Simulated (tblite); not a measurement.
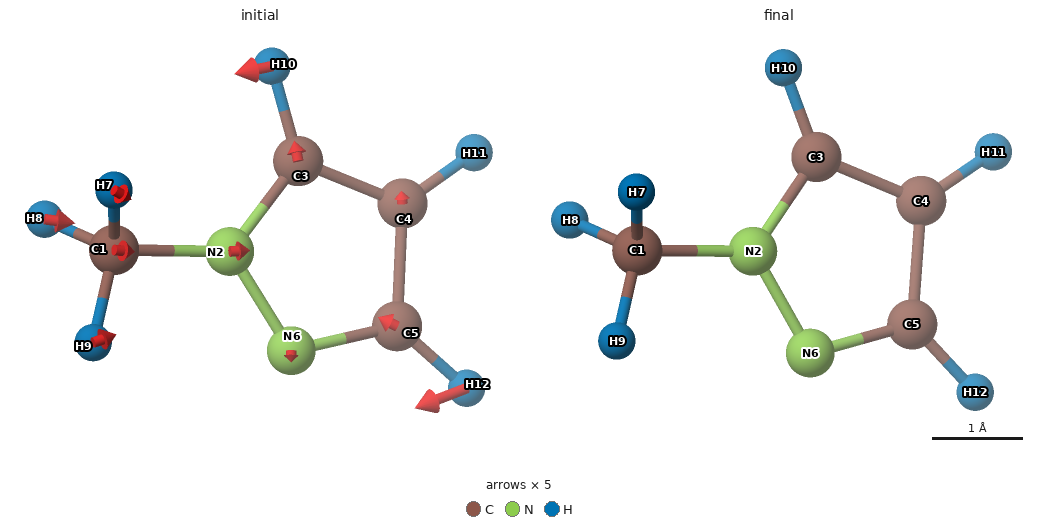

The structure of C4H6N2 before (left) and after (right) a relaxation, at one scale. The red arrows give the displacements, 5 times their true length.

The picture is a ball-and-stick view, seen at a tilt.

Computed with GFN2-xTB geometry optimisation, gas phase in tblite. 

Q: What changed between the two?

A: The energy falls by 0.278 eV in 15 geometry steps. The largest move after the best rigid fit is that of H12, 0.14 Å. By element the largest moves are H 0.14 Å, C 0.06 Å, N 0.05 Å. Some distances before and after: C3–H10 1.106 → 1.072 Å, C5–N6 1.349 → 1.319 Å, C1–H8 1.121 → 1.092 Å, C1–H9 1.109 → 1.088 Å. Bond angles that change, for instance: N6–C5–H12 128.5° → 120.4°, C4–C3–H10 125.3° → 131.4°, C3–N2–N6 106.4° → 111.7°. The run took 0.07 s on 1 thread of Arm Neoverse V1 (shared host).
